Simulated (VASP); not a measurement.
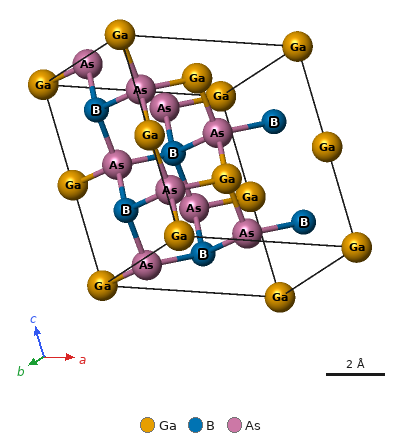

Fig. 1: The starting structure (ball-and-stick view of the cell of the calculation, seen at an oblique angle). Near neighbours in the crystal (not all of them lie inside the picture): Ga has 4 As at 2.28 Å; B has 4 As at 2.28 Å; As has 1 B at 2.28 Å and 3 Ga at 2.28 Å; As has 3 B at 2.28 Å and 1 Ga at 2.28 Å; As has 2 B at 2.28 Å and 2 Ga at 2.28 Å.

# GaBAs2: geometry relaxation (part 1 of 6)

GaBAs2 (Cm, 16 atoms in the cell), computed with Kohn-Sham DFT of a periodic cell, PBEsol, VASP PAW PBE potentials, recommended, no spin polarisation (VASP 6.6.1).

### INCAR
```
PREC = Accurate
ENCUT = 200
EDIFF = 1E-6
ISMEAR = 0
SIGMA = 0.02
LREAL = F
LASPH = T
NELM = 60
ALGO = Normal
ISIF = 3
LWAVE = F
LCHARG = F
GGA = PS
IBRION = 2
NSW = 40
EDIFFG = -0.02
KPAR = 8
```

### KPOINTS
```
regular mesh
0
Gamma
  4 4 4
```

### POSCAR
```
GaBAs2
1.0
    2.6317955300      5.2635910500      2.6317955300
   -2.6317955300     -2.6317955300      5.2635910500
    5.2635910500     -5.2635910500      0.0000000000
Ga B As
4 4 8
Direct
    0.0000000000      0.0000000000      0.5000000000
    0.5000000000      0.2500000000      0.8750000000
    0.0000000000      0.0000000000      0.0000000000
    0.5000000000      0.2500000000      0.3750000000
    0.0000000000      0.5000000000      0.7500000000
    0.0000000000      0.5000000000      0.2500000000
    0.5000000000      0.7500000000      0.6250000000
    0.5000000000      0.7500000000      0.1250000000
    0.1250000000      0.1875000000      0.7812500000
    0.1250000000      0.1875000000      0.2812500000
    0.1250000000      0.6875000000      0.5312500000
    0.6250000000      0.4375000000      0.6562500000
    0.6250000000      0.9375000000      0.9062500000
    0.1250000000      0.6875000000      0.0312500000
    0.6250000000      0.4375000000      0.1562500000
    0.6250000000      0.9375000000      0.4062500000
```

Run on 8 threads of Intel Xeon (Sapphire Rapids), 256 GiB of memory available, shared host.

Launch command:
```bash
cat potpaw_PBE.64/Ga_d/POTCAR potpaw_PBE.64/B/POTCAR potpaw_PBE.64/As/POTCAR > POTCAR
mpirun -np 8 vasp_std > vasp.out
```

### OSZICAR
```
N       E                     dE             d eps       ncg     rms          rms(c)
DAV:   1     0.538734874956E+03    0.53873E+03   -0.27360E+04  4672   0.104E+03
DAV:   2    -0.546248563581E+01   -0.54420E+03   -0.52618E+03  5200   0.288E+02
DAV:   3    -0.752600989174E+02   -0.69798E+02   -0.67930E+02  5238   0.955E+01
DAV:   4    -0.788954164805E+02   -0.36353E+01   -0.36049E+01  5952   0.223E+01
DAV:   5    -0.789936048570E+02   -0.98188E-01   -0.97804E-01  5480   0.314E+00    0.106E+01
DAV:   6    -0.775838995908E+02    0.14097E+01   -0.24086E+00  6938   0.174E+01    0.582E+00
DAV:   7    -0.772296069836E+02    0.35429E+00   -0.12364E+00  5272   0.581E+00    0.147E+00
DAV:   8    -0.772297822204E+02   -0.17524E-03   -0.25958E-01  5224   0.383E+00    0.575E-01
DAV:   9    -0.772310901690E+02   -0.13079E-02   -0.21452E-02  5918   0.148E+00    0.283E-01
DAV:  10    -0.772312954508E+02   -0.20528E-03   -0.52935E-03  5272   0.108E+00    0.638E-02
DAV:  11    -0.772314817821E+02   -0.18633E-03   -0.14370E-03  5432   0.324E-01    0.335E-02
DAV:  12    -0.772315388434E+02   -0.57061E-04   -0.39090E-04  5576   0.112E-01    0.214E-02
DAV:  13    -0.772315492927E+02   -0.10449E-04   -0.49916E-05  5232   0.124E-01    0.761E-03
DAV:  14    -0.772315541075E+02   -0.48148E-05   -0.15997E-05  4990   0.372E-02    0.320E-03
DAV:  15    -0.772315547935E+02   -0.68606E-06   -0.42809E-06  4242   0.106E-02
   1 F= -.77231555E+02 E0= -.77231555E+02  d E =-.772316E+02
       N       E                     dE             d eps       ncg     rms          rms(c)
DAV:   1    -0.140346263194E+03   -0.63115E+02   -0.90917E+02  6816   0.217E+02    0.563E+01
DAV:   2    -0.837514442331E+02    0.56595E+02   -0.28120E+02  5472   0.406E+02    0.160E+01
DAV:   3    -0.791497031785E+02    0.46017E+01   -0.71316E+01  5970   0.512E+01    0.114E+01
DAV:   4    -0.765971308677E+02    0.25526E+01   -0.67834E+00  5796   0.154E+01    0.626E+00
DAV:   5    -0.763530081599E+02    0.24412E+00   -0.41046E-01  6778   0.534E+00    0.444E+00
DAV:   6    -0.761627181831E+02    0.19029E+00   -0.18579E-01  6086   0.995E+00    0.782E-01
DAV:   7    -0.761632003727E+02   -0.48219E-03   -0.10072E-01  5894   0.411E+00    0.404E-01
DAV:   8    -0.761650757218E+02   -0.18753E-02   -0.25553E-02  5490   0.111E+00    0.103E-01
DAV:   9    -0.761651602489E+02   -0.84527E-04   -0.24291E-03  6114   0.557E-01    0.175E-01
DAV:  10    -0.761651580333E+02    0.22155E-05   -0.10184E-03  6022   0.590E-01    0.444E-02
DAV:  11    -0.761651486720E+02    0.93614E-05   -0.18379E-04  6212   0.246E-01    0.112E-02
DAV:  12    -0.761651535283E+02   -0.48563E-05   -0.70600E-05  5572   0.454E-02    0.637E-03
DAV:  13    -0.761651522090E+02    0.13193E-05   -0.41191E-06  3856   0.514E-02    0.280E-03
DAV:  14    -0.761651518810E+02    0.32796E-06   -0.22251E-06  3100   0.176E-02
   2 F= -.76165152E+02 E0= -.76165152E+02  d E =0.106640E+01
       N       E                     dE             d eps       ncg     rms          rms(c)
DAV:   1    -0.959173345738E+02   -0.19752E+02   -0.31814E+02  6432   0.221E+02    0.223E+01
DAV:   2    -0.845106916274E+02    0.11407E+02   -0.35205E+01  5720   0.489E+01    0.115E+01
DAV:   3    -0.807403166569E+02    0.37704E+01   -0.86126E+00  6648   0.263E+01    0.205E+00
DAV:   4    -0.804412839797E+02    0.29903E+00   -0.17212E+00  5328   0.109E+01    0.135E+00
DAV:   5    -0.803911108075E+02    0.50173E-01   -0.18377E-01  6344   0.226E+00    0.311E-01
DAV:   6    -0.803873046822E+02    0.38061E-02   -0.18524E-02  5844   0.193E+00    0.208E-01
DAV:   7    -0.803847462504E+02    0.25584E-02   -0.64741E-03  6392   0.650E-01    0.785E-02
DAV:   8    -0.803846733505E+02    0.72900E-04   -0.19027E-03  6208   0.337E-01    0.435E-02
DAV:   9    -0.803846753763E+02   -0.20257E-05   -0.24085E-04  6394   0.310E-01    0.192E-02
DAV:  10    -0.803846849965E+02   -0.96202E-05   -0.90309E-05  6340   0.570E-02    0.628E-03
DAV:  11    -0.803846848921E+02    0.10445E-06   -0.18060E-05  4984   0.772E-02    0.248E-03
DAV:  12    -0.803846851851E+02   -0.29301E-06   -0.22285E-06  3458   0.730E-03
   3 F= -.80384685E+02 E0= -.80384685E+02  d E =-.315313E+01
       N       E                     dE             d eps       ncg     rms          rms(c)
DAV:   1    -0.814959827261E+02   -0.11113E+01   -0.13724E+02  4540   0.402E+01    0.756E+00
DAV:   2    -0.828032813989E+02   -0.13073E+01   -0.15133E+01  5928   0.135E+01    0.301E+00
DAV:   3    -0.827396922517E+02    0.63589E-01   -0.44575E-01  5502   0.371E+00    0.235E+00
DAV:   4    -0.827211832350E+02    0.18509E-01   -0.11693E-01  5912   0.172E+00    0.101E+00
DAV:   5    -0.827184980294E+02    0.26852E-02   -0.13789E-02  5790   0.130E+00    0.295E-01
DAV:   6    -0.827183865277E+02    0.11150E-03   -0.26549E-03  6094   0.637E-01    0.886E-02
DAV:   7    -0.827184282976E+02   -0.41770E-04   -0.79994E-04  5266   0.265E-01    0.471E-02
DAV:   8    -0.827184369384E+02   -0.86407E-05   -0.20204E-04  6082   0.174E-01    0.170E-02
DAV:   9    -0.827184390708E+02   -0.21324E-05   -0.46708E-05  5924   0.861E-02    0.116E-02
DAV:  10    -0.827184408234E+02   -0.17525E-05   -0.16648E-05  4000   0.328E-02    0.579E-03
DAV:  11    -0.827184415950E+02   -0.77162E-06   -0.46179E-06  3524   0.242E-02
   4 F= -.82718442E+02 E0= -.82718442E+02  d E =-.233376E+01
       N       E                     dE             d eps       ncg     rms          rms(c)
DAV:   1    -0.827344883848E+02   -0.16048E-01   -0.12635E+00  4494   0.374E+00    0.381E-01
DAV:   2    -0.827446140867E+02   -0.10126E-01   -0.11776E-01  5914   0.113E+00    0.192E-01
DAV:   3    -0.827440575968E+02    0.55649E-03   -0.35388E-03  5790   0.282E-01    0.118E-01
DAV:   4    -0.827439276639E+02    0.12993E-03   -0.10205E-03  5972   0.161E-01    0.472E-02
DAV:   5    -0.827439239631E+02    0.37009E-05   -0.11374E-04  5194   0.994E-02    0.187E-02
DAV:   6    -0.827439248606E+02   -0.89754E-06   -0.16441E-05  6054   0.624E-02    0.596E-03
DAV:   7    -0.827439247985E+02    0.62109E-07   -0.47871E-06  4070   0.192E-02
   5 F= -.82743925E+02 E0= -.82743925E+02  d E =-.235924E+01
       N       E                     dE             d eps       ncg     rms          rms(c)
DAV:   1    -0.834601607679E+02   -0.71624E+00   -0.38207E+01  5306   0.404E+01    0.532E+00
DAV:   2    -0.831348665668E+02    0.32529E+00   -0.45129E+00  5434   0.164E+01    0.247E+00
DAV:   3    -0.829643580733E+02    0.17051E+00   -0.41759E-01  6694   0.341E+00    0.786E-01
DAV:   4    -0.829473104046E+02    0.17048E-01   -0.68073E-02  5924   0.127E+00    0.208E-01
DAV:   5    -0.829465800206E+02    0.73038E-03   -0.65140E-03  6128   0.581E-01    0.855E-02
DAV:   6    -0.829464240565E+02    0.15596E-03   -0.11259E-03  5522   0.304E-01    0.333E-02
DAV:   7    -0.829464267919E+02   -0.27354E-05   -0.20744E-04  6106   0.197E-01    0.139E-02
DAV:   8    -0.829464275775E+02   -0.78564E-06   -0.31630E-05  5396   0.933E-02    0.659E-03
DAV:   9    -0.829464288961E+02   -0.13186E-05   -0.14029E-05  4492   0.210E-02    0.190E-03
DAV:  10    -0.829464289559E+02   -0.59781E-07   -0.10743E-06  2896   0.118E-02
   6 F= -.82946429E+02 E0= -.82946429E+02  d E =-.202504E+00
       N       E                     dE             d eps       ncg     rms          rms(c)
DAV:   1    -0.830102822396E+02   -0.63853E-01   -0.24321E+00  5274   0.932E+00    0.141E+00
DAV:   2    -0.829853817702E+02    0.24900E-01   -0.26733E-01  5464   0.466E+00    0.637E-01
DAV:   3    -0.829749328167E+02    0.10449E-01   -0.29137E-02  6730   0.110E+00    0.225E-01
DAV:   4    -0.829736754590E+02    0.12574E-02   -0.55314E-03  6028   0.841E-01    0.552E-02
DAV:   5    -0.829736819279E+02   -0.64689E-05   -0.11160E-03  5384   0.443E-01    0.238E-02
DAV:   6    -0.829736936894E+02   -0.11761E-04   -0.36606E-04  5962   0.190E-01    0.126E-02
DAV:   7    -0.829736980234E+02   -0.43340E-05   -0.89828E-05  5444   0.974E-02    0.682E-03
DAV:   8    -0.829736989652E+02   -0.94182E-06   -0.21086E-05  4234   0.667E-02    0.215E-03
DAV:   9    -0.829736999050E+02   -0.93978E-06   -0.94576E-06  4618   0.188E-02
   7 F= -.82973700E+02 E0= -.82973700E+02  d E =-.229775E+00
       N       E                     dE             d eps       ncg     rms          rms(c)
DAV:   1    -0.832062499874E+02   -0.23255E+00   -0.20389E+01  5076   0.238E+01    0.307E+00
DAV:   2    -0.831178922398E+02    0.88358E-01   -0.15749E+00  5556   0.117E+01    0.128E+00
DAV:   3    -0.830842720964E+02    0.33620E-01   -0.17827E-01  6462   0.224E+00    0.516E-01
DAV:   4    -0.830770834886E+02    0.71886E-02   -0.23797E-02  6200   0.162E+00    0.128E-01
DAV:   5    -0.830768449821E+02    0.23851E-03   -0.42489E-03  5220   0.949E-01    0.600E-02
DAV:   6    -0.830768731835E+02   -0.28201E-04   -0.15854E-03  6004   0.294E-01    0.308E-02
DAV:   7    -0.830768807345E+02   -0.75510E-05   -0.29867E-04  6130   0.228E-01    0.136E-02
DAV:   8    -0.830768832917E+02   -0.25572E-05   -0.52947E-05  5388   0.874E-02    0.498E-03
DAV:   9    -0.830768855446E+02   -0.22529E-05   -0.22733E-05  3948   0.330E-02    0.312E-03
DAV:  10    -0.830768858090E+02   -0.26434E-06   -0.42812E-06  3682   0.255E-02
   8 F= -.83076886E+02 E0= -.83076886E+02  d E =-.103186E+00
       N       E                     dE             d eps       ncg     rms          rms(c)
DAV:   1    -0.830822332795E+02   -0.53477E-02   -0.40312E-01  5130   0.352E+00    0.416E-01
DAV:   2    -0.830805878960E+02    0.16454E-02   -0.29312E-02  5536   0.143E+00    0.181E-01
DAV:   3    -0.830797906547E+02    0.79724E-03   -0.29103E-03  6860   0.304E-01    0.606E-02
DAV:   4    -0.830796803825E+02    0.11027E-03   -0.41111E-04  5688   0.174E-01    0.165E-02
DAV:   5    -0.830796743687E+02    0.60138E-05   -0.54433E-05  6038   0.117E-01    0.761E-03
DAV:   6    -0.830796735766E+02    0.79211E-06   -0.14888E-05  4722   0.472E-02    0.353E-03
DAV:   7    -0.830796738156E+02   -0.23899E-06   -0.57448E-06  3720   0.196E-02
   9 F= -.83079674E+02 E0= -.83079674E+02  d E =-.105974E+00
       N       E                     dE             d eps       ncg     rms          rms(c)
DAV:   1    -0.830958621503E+02   -0.16189E-01   -0.10623E+00  4590   0.459E+00    0.512E-01
DAV:   2    -0.830965585644E+02   -0.69641E-03   -0.68160E-02  5480   0.165E+00    0.257E-01
DAV:   3    -0.830949038969E+02    0.16547E-02   -0.69071E-03  6264   0.472E-01    0.103E-01
DAV:   4    -0.830947159855E+02    0.18791E-03   -0.11790E-03  5540   0.275E-01    0.300E-02
DAV:   5    -0.830947152492E+02    0.73624E-06   -0.25595E-04  5522   0.204E-01    0.140E-02
DAV:   6    -0.830947153974E+02   -0.14814E-06   -0.61446E-05  5998   0.124E-01    0.634E-03
DAV:   7    -0.830947163338E+02   -0.93642E-06   -0.18583E-05  4354   0.333E-02    0.311E-03
DAV:   8    -0.830947164101E+02   -0.76307E-07   -0.38050E-06  3732   0.264E-02
  10 F= -.83094716E+02 E0= -.83094716E+02  d E =-.150426E-01
       N       E                     dE             d eps       ncg     rms          rms(c)
DAV:   1    -0.830950120850E+02   -0.29575E-03   -0.24396E-02  4638   0.692E-01    0.777E-02
DAV:   2    -0.830950264572E+02   -0.14372E-04   -0.15537E-03  5456   0.252E-01    0.390E-02
DAV:   3    -0.830949878066E+02    0.38651E-04   -0.16129E-04  6042   0.805E-02    0.157E-02
DAV:   4    -0.830949829999E+02    0.48068E-05   -0.29963E-05  5560   0.548E-02    0.463E-03
DAV:   5    -0.830949829446E+02    0.55221E-07   -0.66474E-06  4360   0.370E-02
  11 F= -.83094983E+02 E0= -.83094983E+02  d E =-.153091E-01
       N       E                     dE             d eps       ncg     rms          rms(c)
DAV:   1    -0.831036122262E+02   -0.86292E-02   -0.16433E+00  4902   0.520E+00    0.263E-01
DAV:   2    -0.831069090002E+02   -0.32968E-02   -0.45569E-02  6048   0.107E+00    0.141E-01
DAV:   3    -0.831065436888E+02    0.36531E-03   -0.18697E-03  6060   0.224E-01    0.639E-02
DAV:   4    -0.831064792087E+02    0.64480E-04   -0.35507E-04  5392   0.113E-01    0.155E-02
DAV:   5    -0.831064819400E+02   -0.27313E-05   -0.81688E-05  5562   0.106E-01    0.656E-03
DAV:   6    -0.831064822421E+02   -0.30204E-06   -0.14347E-05  4740   0.668E-02    0.340E-03
DAV:   7    -0.831064826871E+02   -0.44507E-06   -0.51846E-06  3878   0.110E-02
  12 F= -.83106483E+02 E0= -.83106483E+02  d E =-.114997E-01
       N       E                     dE             d eps       ncg     rms          rms(c)
DAV:   1    -0.831073540655E+02   -0.87182E-03   -0.41564E-01  4896   0.261E+00    0.133E-01
DAV:   2    -0.831081123852E+02   -0.75832E-03   -0.10796E-02  6040   0.524E-01    0.704E-02
DAV:   3    -0.831080195167E+02    0.92869E-04   -0.47249E-04  6112   0.111E-01    0.313E-02
DAV:   4    -0.831080045209E+02    0.14996E-04   -0.88651E-05  5416   0.523E-02    0.771E-03
DAV:   5    -0.831080050792E+02   -0.55827E-06   -0.17657E-05  5254   0.473E-02    0.320E-03
DAV:   6    -0.831080051368E+02   -0.57580E-07   -0.29968E-06  3768   0.320E-02
  13 F= -.83108005E+02 E0= -.83108005E+02  d E =-.130222E-01
       N       E                     dE             d eps       ncg     rms          rms(c)
DAV:   1    -0.831135939965E+02   -0.55889E-02   -0.95456E-01  5014   0.394E+00    0.254E-01
DAV:   2    -0.831145525339E+02   -0.95854E-03   -0.25601E-02  5990   0.924E-01    0.136E-01
DAV:   3    -0.831141247437E+02    0.42779E-03   -0.18260E-03  5960   0.228E-01    0.496E-02
DAV:   4    -0.831140977948E+02    0.26949E-04   -0.33226E-04  5708   0.104E-01    0.151E-02
DAV:   5    -0.831140983067E+02   -0.51188E-06   -0.48676E-05  5504   0.105E-01    0.817E-03
DAV:   6    -0.831140985206E+02   -0.21391E-06   -0.98511E-06  4934   0.463E-02
  14 F= -.83114099E+02 E0= -.83114099E+02  d E =-.609338E-02
       N       E                     dE             d eps       ncg     rms          rms(c)
DAV:   1    -0.831152372953E+02   -0.11390E-02   -0.54949E-01  5008   0.299E+00    0.193E-01
DAV:   2    -0.831157718127E+02   -0.53452E-03   -0.14576E-02  6012   0.699E-01    0.103E-01
DAV:   3    -0.831155258679E+02    0.24594E-03   -0.10483E-03  5930   0.174E-01    0.372E-02
DAV:   4    -0.831155116772E+02    0.14191E-04   -0.19151E-04  5720   0.813E-02    0.115E-02
DAV:   5    -0.831155120797E+02   -0.40252E-06   -0.28613E-05  5436   0.801E-02    0.625E-03
DAV:   6    -0.831155122084E+02   -0.12871E-06   -0.56102E-06  3964   0.360E-02
  15 F= -.83115512E+02 E0= -.83115512E+02  d E =-.750707E-02
       N       E                     dE             d eps       ncg     rms          rms(c)
DAV:   1    -0.831203594545E+02   -0.48474E-02   -0.44457E-01  5658   0.374E+00    0.447E-01
DAV:   2    -0.831180908714E+02    0.22686E-02   -0.31649E-02  5852   0.148E+00    0.195E-01
DAV:   3    -0.831171187469E+02    0.97212E-03   -0.32487E-03  6894   0.317E-01    0.608E-02
DAV:   4    -0.831169926720E+02    0.12607E-03   -0.42917E-04  5774   0.148E-01    0.161E-02
DAV:   5    -0.831169859530E+02    0.67191E-05   -0.45082E-05  6130   0.827E-02    0.639E-03
DAV:   6    -0.831169849932E+02    0.95974E-06   -0.86722E-06  4258   0.487E-02
  16 F= -.83116985E+02 E0= -.83116985E+02  d E =-.147278E-02
       N       E                     dE             d eps       ncg     rms          rms(c)
DAV:   1    -0.831172363088E+02   -0.25036E-03   -0.19613E-02  5658   0.776E-01    0.940E-02
DAV:   2    -0.831171343403E+02    0.10197E-03   -0.13620E-03  5848   0.312E-01    0.413E-02
DAV:   3    -0.831170930745E+02    0.41266E-04   -0.14473E-04  7026   0.686E-02    0.128E-02
DAV:   4    -0.831170888842E+02    0.41903E-05   -0.21037E-05  5400   0.243E-02    0.332E-03
DAV:   5    -0.831170887317E+02    0.15248E-06   -0.10134E-06  2858   0.182E-02
  17 F= -.83117089E+02 E0= -.83117089E+02  d E =-.157652E-02
       N       E                     dE             d eps       ncg     rms          rms(c)
DAV:   1    -0.831184736095E+02   -0.13847E-02   -0.11761E-01  5424   0.179E+00    0.219E-01
DAV:   2    -0.831181308832E+02    0.34273E-03   -0.92494E-03  5744   0.769E-01    0.962E-02
DAV:   3    -0.831179300872E+02    0.20080E-03   -0.93353E-04  6628   0.166E-01    0.350E-02
DAV:   4    -0.831178967425E+02    0.33345E-04   -0.10725E-04  5976   0.112E-01    0.887E-03
DAV:   5    -0.831178961341E+02    0.60835E-06   -0.19394E-05  5316   0.703E-02    0.394E-03
DAV:   6    -0.831178963316E+02   -0.19743E-06   -0.67785E-06  3734   0.243E-02
  18 F= -.83117896E+02 E0= -.83117896E+02  d E =-.807600E-03
       N       E                     dE             d eps       ncg     rms          rms(c)
DAV:   1    -0.831178978045E+02   -0.16704E-05   -0.19111E-04  5346   0.733E-02    0.862E-03
```

Run time: the PBEsol cell relaxation behind this (16 atoms in its input) needed 8.4 min on 8 MPI ranks of Intel Xeon Platinum 8488C (Sapphire Rapids). The machine was shared with other jobs, which can slow a run.
